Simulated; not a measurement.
# GaSiH₄BrO: geometry optimisation

Aim: relax GaSiH₄BrO at this level.

Computed with an electronic-structure code. Level: RKS B3LYP-D4/def2-SVPD.

### Step 1. The system as given

SMILES `O[SiH2][GaH][Br]`, 8 atoms, charge 0, spin multiplicity 1.

Atoms are counted from 1 here; the program's logs count them from 0.

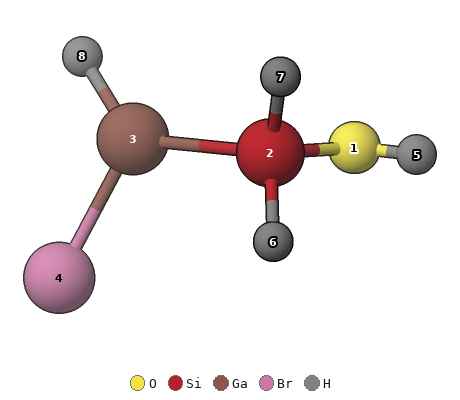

Start geometry, drawn with oxygen yellow, silicon red, gallium brown, bromine pink, hydrogen grey; atoms are numbered from 1 in the order of the file.

Geometry (Å):

| atom | x (Å) | y (Å) | z (Å) |
| --- | --- | --- | --- |
| O1 | -0.3732 | 1.5023 | -1.0109 |
| Si2 | 0.5864 | 0.6147 | 0.0829 |
| Ga3 | -0.8054 | -1.3049 | 0.5858 |
| Br4 | -0.1726 | -3.2372 | -0.5644 |
| H5 | 0.0189 | 2.3116 | -1.3782 |
| H6 | 1.8959 | 0.2064 | -0.5409 |
| H7 | 0.9030 | 1.4399 | 1.3084 |
| H8 | -2.0529 | -1.5329 | 1.5173 |

### Step 2. Relaxation

Input file input.yaml:

```yaml
crystal:
  periodic: [false, false, false]
  atoms:
    - { symbol: O, position_ang: [-0.373211, 1.502333, -1.010899] }
    - { symbol: Si, position_ang: [0.586351, 0.61471, 0.082925] }
    - { symbol: Ga, position_ang: [-0.805395, -1.304901, 0.585847] }
    - { symbol: Br, position_ang: [-0.172629, -3.237159, -0.564444] }
    - { symbol: H, position_ang: [0.018918, 2.311622, -1.378208] }
    - { symbol: H, position_ang: [1.895854, 0.206403, -0.540939] }
    - { symbol: H, position_ang: [0.902993, 1.439851, 1.308446] }
    - { symbol: H, position_ang: [-2.052883, -1.532858, 1.517273] }
basis:
  gaussian: { orbitals: def2-SVPD }
hamiltonian:
  xc: { name: B3LYP }
  dispersion: d4
output:
  forces: true
relax:
  f_tol: 0.003
  max_steps: 120
```

On the command line:

```
> dft run input.yaml --threads 1 --pin off --max-ram 2560MiB --backend cpu --events-out ev --progress --plain --runs-dir out
```

What it wrote:

```text
Warning: RAYON_NUM_THREADS=1 ignored (pool sized by the plan → 1); use --threads N
The last accepted step is kept in <dir> (removed where the run ends without a failure and the disk answers)
Engine: dft, x86_64-unknown-linux-gnu
Functional definition: B3LYP
  parameter a0 = 0.2
  parameter ax = 0.72
  parameter ac = 0.81
  exchange = (1 - a0 - ax)*slater_x + ax*b88_x + a0*exact_x
  correlation = (1 - ac)*vwn_rpa_c + ac*lyp_c
1597 factors; integrals over basis functions are off by at most 3.4e-4 eV
mean field evaluation 1: about -132394.6786 eV, gradient 5.7e1 eV
mean field evaluation 2: about -132376.9814 eV, gradient 1.1e2 eV
mean field evaluation 4: about -132400.3121 eV, gradient 6.7e0 eV
mean field evaluation 8: about -132400.3727 eV, gradient 6.1e-2 eV
mean field -132400.37273316 eV, -4865.6239537476 hartree, gradient 2.8e-5 eV, S^2 0.000000; 0 other end points of the search recorded, 0 dependent functions left out
the calculation of the forces begins
reference -132400.37303829 eV, -4865.6239649610 hartree; 46, 46 occupied and 112, 112 virtual orbitals, 1597 factors
relax step   1: F+E_penalty+E_count = -132400.68971269 eV  Δ(F+E_penalty+E_count) = +0.000e0 eV  max|allowed force component| = 4.265e-1 eV/Å  Δτ_max = 0.0000 Å  (27 SCF iters, accepted)
these checks for a lower state are left out or cut short: starts, cluster_reference, orbital_swaps, neighbouring_geometries, increment
1597 factors; integrals over basis functions are off by at most 3.2e-4 eV
mean field evaluation 16: about -132400.3758 eV, gradient 2.0e0 eV
mean field -132400.38054541 eV, -4865.6242408424 hartree, gradient 4.9e-5 eV, S^2 0.000000; 0 other end points of the search recorded, 0 dependent functions left out
the calculation of the forces begins
reference -132400.38085035 eV, -4865.6242520489 hartree; 46, 46 occupied and 112, 112 virtual orbitals, 1597 factors
relax step   2: F+E_penalty+E_count = -132400.69702454 eV  Δ(F+E_penalty+E_count) = -7.312e-3 eV  max|allowed force component| = 1.998e-1 eV/Å  Δτ_max = 0.0186 Å  (27 SCF iters, accepted)
these checks for a lower state are left out or cut short: starts, cluster_reference, orbital_swaps, neighbouring_geometries, increment
1597 factors; integrals over basis functions are off by at most 3.2e-4 eV
mean field -132400.38167394 eV, -4865.6242823153 hartree, gradient 5.3e-5 eV, S^2 0.000000; 0 other end points of the search recorded, 0 dependent functions left out
the calculation of the forces begins
reference -132400.38197868 eV, -4865.6242935144 hartree; 46, 46 occupied and 112, 112 virtual orbitals, 1597 factors
relax step   3: F+E_penalty+E_count = -132400.69869158 eV  Δ(F+E_penalty+E_count) = -1.667e-3 eV  max|allowed force component| = 1.029e-1 eV/Å  Δτ_max = 0.0179 Å  (27 SCF iters, accepted)
[... from here on, the SCF cycles and remarks between the steps are left out ...]
relax step   4: F+E_penalty+E_count = -132400.69906386 eV  Δ(F+E_penalty+E_count) = -3.723e-4 eV  max|allowed force component| = 1.249e-1 eV/Å  Δτ_max = 0.0223 Å  (27 SCF iters, accepted)
relax step   5: F+E_penalty+E_count = -132400.69969943 eV  Δ(F+E_penalty+E_count) = -6.356e-4 eV  max|allowed force component| = 2.263e-2 eV/Å  Δτ_max = 0.0139 Å  (27 SCF iters, accepted)
relax step   6: F+E_penalty+E_count = -132400.69982865 eV  Δ(F+E_penalty+E_count) = -1.292e-4 eV  max|allowed force component| = 1.169e-2 eV/Å  Δτ_max = 0.0081 Å  (28 SCF iters, accepted)
relax step   7: F+E_penalty+E_count = -132400.70008050 eV  Δ(F+E_penalty+E_count) = -2.518e-4 eV  max|allowed force component| = 4.002e-2 eV/Å  Δτ_max = 0.0258 Å  (27 SCF iters, accepted)
relax step   8: F+E_penalty+E_count = -132400.70072390 eV  Δ(F+E_penalty+E_count) = -6.434e-4 eV  max|allowed force component| = 7.008e-2 eV/Å  Δτ_max = 0.0767 Å  (27 SCF iters, accepted)
relax step   9: F+E_penalty+E_count = -132400.70078269 eV  Δ(F+E_penalty+E_count) = -5.879e-5 eV  max|allowed force component| = 1.569e-1 eV/Å  Δτ_max = 0.1968 Å  (31 SCF iters, accepted)
relax step  10: F+E_penalty+E_count = -132400.70277913 eV  Δ(F+E_penalty+E_count) = -1.996e-3 eV  max|allowed force component| = 1.099e-1 eV/Å  Δτ_max = 0.0509 Å  (27 SCF iters, accepted)
relax step  11: F+E_penalty+E_count = -132400.70422891 eV  Δ(F+E_penalty+E_count) = -1.450e-3 eV  max|allowed force component| = 8.857e-2 eV/Å  Δτ_max = 0.0393 Å  (26 SCF iters, accepted)
relax step  12: F+E_penalty+E_count = -132400.70768548 eV  Δ(F+E_penalty+E_count) = -3.457e-3 eV  max|allowed force component| = 1.342e-1 eV/Å  Δτ_max = 0.1957 Å  (30 SCF iters, accepted)
relax step  13: F+E_penalty+E_count = -132400.70958373 eV  Δ(F+E_penalty+E_count) = -1.898e-3 eV  max|allowed force component| = 1.663e-1 eV/Å  Δτ_max = 0.1379 Å  (30 SCF iters, accepted)
relax step  14: F+E_penalty+E_count = -132400.71237821 eV  Δ(F+E_penalty+E_count) = -2.794e-3 eV  max|allowed force component| = 2.080e-1 eV/Å  Δτ_max = 0.1043 Å  (30 SCF iters, accepted)
relax step  15: F+E_penalty+E_count = -132400.71707909 eV  Δ(F+E_penalty+E_count) = -4.701e-3 eV  max|allowed force component| = 2.039e-1 eV/Å  Δτ_max = 0.1442 Å  (29 SCF iters, accepted)
relax step  16: F+E_penalty+E_count = -132400.72191040 eV  Δ(F+E_penalty+E_count) = -4.831e-3 eV  max|allowed force component| = 2.225e-1 eV/Å  Δτ_max = 0.1433 Å  (30 SCF iters, accepted)
relax step  17: F+E_penalty+E_count = -132400.72480402 eV  Δ(F+E_penalty+E_count) = -2.894e-3 eV  max|allowed force component| = 2.513e-1 eV/Å  Δτ_max = 0.1909 Å  (30 SCF iters, accepted)
relax step  18: F+E_penalty+E_count = -132400.72886150 eV  Δ(F+E_penalty+E_count) = -4.057e-3 eV  max|allowed force component| = 1.997e-1 eV/Å  Δτ_max = 0.0641 Å  (27 SCF iters, accepted)
relax step  19: F+E_penalty+E_count = -132400.73208658 eV  Δ(F+E_penalty+E_count) = -3.225e-3 eV  max|allowed force component| = 1.109e-1 eV/Å  Δτ_max = 0.0457 Å  (27 SCF iters, accepted)
relax step  20: F+E_penalty+E_count = -132400.73456495 eV  Δ(F+E_penalty+E_count) = -2.478e-3 eV  max|allowed force component| = 3.603e-2 eV/Å  Δτ_max = 0.1082 Å  (29 SCF iters, accepted)
relax step  21: F+E_penalty+E_count = -132400.73516722 eV  Δ(F+E_penalty+E_count) = -6.023e-4 eV  max|allowed force component| = 7.809e-2 eV/Å  Δτ_max = 0.1264 Å  (30 SCF iters, accepted)
relax step  22: F+E_penalty+E_count = -132400.73573409 eV  Δ(F+E_penalty+E_count) = -5.669e-4 eV  max|allowed force component| = 3.566e-2 eV/Å  Δτ_max = 0.0408 Å  (27 SCF iters, accepted)
relax step  23: F+E_penalty+E_count = -132400.73594533 eV  Δ(F+E_penalty+E_count) = -2.112e-4 eV  max|allowed force component| = 2.030e-2 eV/Å  Δτ_max = 0.0170 Å  (26 SCF iters, accepted)
relax step  24: F+E_penalty+E_count = -132400.73600276 eV  Δ(F+E_penalty+E_count) = -5.743e-5 eV  max|allowed force component| = 8.140e-3 eV/Å  Δτ_max = 0.0143 Å  (27 SCF iters, accepted)
relax step  25: F+E_penalty+E_count = -132400.73603866 eV  Δ(F+E_penalty+E_count) = -3.590e-5 eV  max|allowed force component| = 1.035e-2 eV/Å  Δτ_max = 0.0209 Å  (27 SCF iters, accepted)
relax step  26: F+E_penalty+E_count = -132400.73604650 eV  Δ(F+E_penalty+E_count) = -7.832e-6 eV  max|allowed force component| = 8.875e-3 eV/Å  Δτ_max = 0.0039 Å  (24 SCF iters, accepted)
relax step  27: F+E_penalty+E_count = -132400.73605519 eV  Δ(F+E_penalty+E_count) = -8.691e-6 eV  max|allowed force component| = 4.010e-3 eV/Å  Δτ_max = 0.0047 Å  (25 SCF iters, accepted)
relax step  28: F+E_penalty+E_count = -132400.73605517 eV  Δ(F+E_penalty+E_count) = +2.049e-8 eV  max|allowed force component| = 4.102e-3 eV/Å  Δτ_max = 0.0000 Å  (20 SCF iters, rejected (line search))
relax step  29: F+E_penalty+E_count = -132400.73605544 eV  Δ(F+E_penalty+E_count) = -2.504e-7 eV  max|allowed force component| = 3.138e-3 eV/Å  Δτ_max = 0.0000 Å  (19 SCF iters, accepted)
these checks for a lower state are left out or cut short: starts, cluster_reference, orbital_swaps, neighbouring_geometries, increment
1597 factors; integrals over basis functions are off by at most 3.5e-4 eV
mean field -132400.42026902 eV, -4865.6257006584 hartree, gradient 3.7e-5 eV, S^2 0.000000; 0 other end points of the search recorded, 0 dependent functions left out
the calculation of the forces begins
reference -132400.42057536 eV, -4865.6257119162 hartree; 46, 46 occupied and 112, 112 virtual orbitals, 1597 factors
relax step  30: F+E_penalty+E_count = -132400.73605731 eV  Δ(F+E_penalty+E_count) = -1.872e-6 eV  max|allowed force component| = 3.790e-4 eV/Å  Δτ_max = 0.0011 Å  (22 SCF iters, accepted)
1597 factors; integrals over basis functions are off by at most 3.5e-4 eV
mean field evaluation 192: about -132400.4203 eV, gradient 1.6e-4 eV
mean field -132400.42026902 eV, -4865.6257006584 hartree, gradient 3.7e-5 eV, S^2 0.000000; 1 other end points of the search recorded, 0 dependent functions left out
the calculation of the forces begins
reference -132400.42057536 eV, -4865.6257119162 hartree; 46, 46 occupied and 112, 112 virtual orbitals, 1597 factors
Total energy: -132400.73636365 eV, -4865.6373169217 hartree
Atom 0 at    -0.441377     1.850748    -0.505253 Å, force     0.000379    -0.000054    -0.000055 eV/Å
Atom 1 at     0.558640     0.534898    -0.156117 Å, force     0.000025     0.000354    -0.000203 eV/Å
Atom 2 at    -0.885285    -1.323896     0.378032 Å, force    -0.000044     0.000014     0.000178 eV/Å
Atom 3 at     0.357940    -3.240594     0.897995 Å, force     0.000015     0.000062    -0.000139 eV/Å
Atom 4 at    -0.041908     2.693587    -0.744382 Å, force    -0.000162    -0.000088     0.000070 eV/Å
Atom 5 at     1.424540     0.194129    -1.325704 Å, force     0.000094    -0.000088     0.000004 eV/Å
Atom 6 at     1.458249     0.836338     0.998691 Å, force    -0.000196    -0.000072     0.000050 eV/Å
Atom 7 at    -2.430802    -1.545209     0.456739 Å, force    -0.000111    -0.000128     0.000096 eV/Å
Dipole moment:     0.026492     0.574432    -0.160736 e Å
```

It took 3.7 min on 1 thread of Intel Xeon 6975P-C (Granite Rapids), shared host; peak memory 0.53 GiB.

The steps of the relaxation:

| step | energy from step 1 (eV) | largest force component (eV/Å) |
| --- | --- | --- |
| 1 | 0.0000 | 0.4265 |
| 2 | -0.0073 | 0.1998 |
| 3 | -0.0090 | 0.1029 |
| 4 | -0.0094 | 0.1249 |
| 5 | -0.0100 | 0.0226 |
| 6 | -0.0101 | 0.0117 |
| 7 | -0.0104 | 0.0400 |
| 8 | -0.0110 | 0.0701 |
| 9 | -0.0111 | 0.1569 |
| 10 | -0.0131 | 0.1099 |
| 11 | -0.0145 | 0.0886 |
| 12 | -0.0180 | 0.1341 |
| 13 | -0.0199 | 0.1663 |
| 14 | -0.0227 | 0.2080 |
| 15 | -0.0274 | 0.2039 |
| 16 | -0.0322 | 0.2225 |
| 17 | -0.0351 | 0.2513 |
| 18 | -0.0391 | 0.1997 |
| 19 | -0.0424 | 0.1109 |
| 20 | -0.0449 | 0.0360 |
| 21 | -0.0455 | 0.0781 |
| 22 | -0.0460 | 0.0357 |
| 23 | -0.0462 | 0.0203 |
| 24 | -0.0463 | 0.0081 |
| 25 | -0.0463 | 0.0104 |
| 26 | -0.0463 | 0.0089 |
| 27 | -0.0463 | 0.0040 |
| 28 | -0.0463 | 0.0041 |
| 29 | -0.0463 | 0.0031 |
| 30 | -0.0463 | 0.0004 |

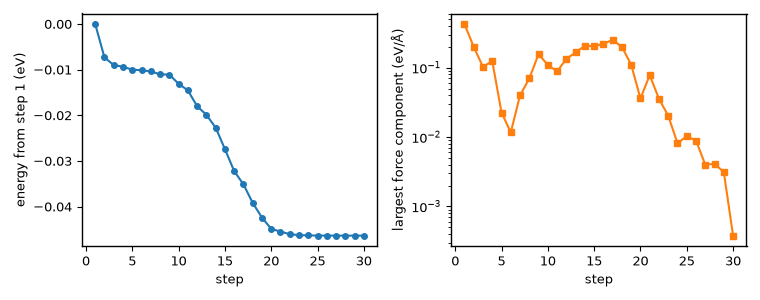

Energy and force, step by step.

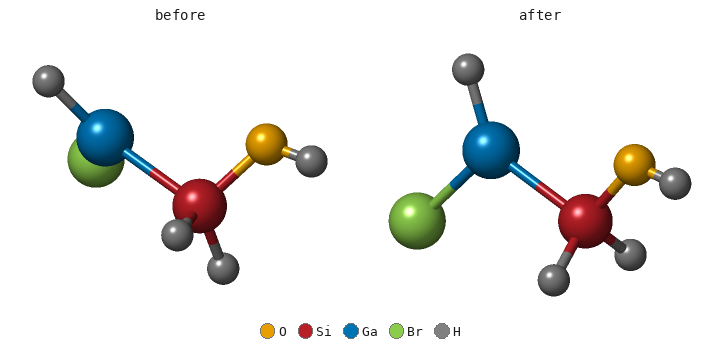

The geometry before (left) and after (right).

Bond lengths before and after, largest changes first:

| bond | before (Å) | after (Å) | change (Å) |
| --- | --- | --- | --- |
| Si2–H7 | 1.511 | 1.495 | -0.016 |
| O1–Si2 | 1.704 | 1.689 | -0.015 |
| Si2–H6 | 1.507 | 1.495 | -0.012 |
| Si2–Ga3 | 2.424 | 2.414 | -0.010 |
| Ga3–H8 | 1.573 | 1.563 | -0.010 |
| O1–H5 | 0.971 | 0.963 | -0.009 |
| Ga3–Br4 | 2.336 | 2.343 | +0.007 |

### Step 3. Summary of results

```
             quantity      value
        energy gained  0.0463 eV
root mean square move    0.890 Å
        dipole moment     2.87 D
```

**Reading.** Bond lengths: O1–Si2 1.689 Å, O1–H5 0.963 Å, Si2–Ga3 2.414 Å, Si2–H6 1.495 Å, Si2–H7 1.495 Å, Ga3–Br4 2.343 Å, Ga3–H8 1.563 Å. Angles: Si2–O1–H5 119.2°, O1–Si2–Ga3 106.9°, O1–Si2–H6 111.0°, O1–Si2–H7 111.0°, Ga3–Si2–H6 110.1°, Ga3–Si2–H7 110.1°, H6–Si2–H7 107.6°, Si2–Ga3–Br4 111.2°, Si2–Ga3–H8 135.4°, Br4–Ga3–H8 113.4°. No frequencies were computed here.
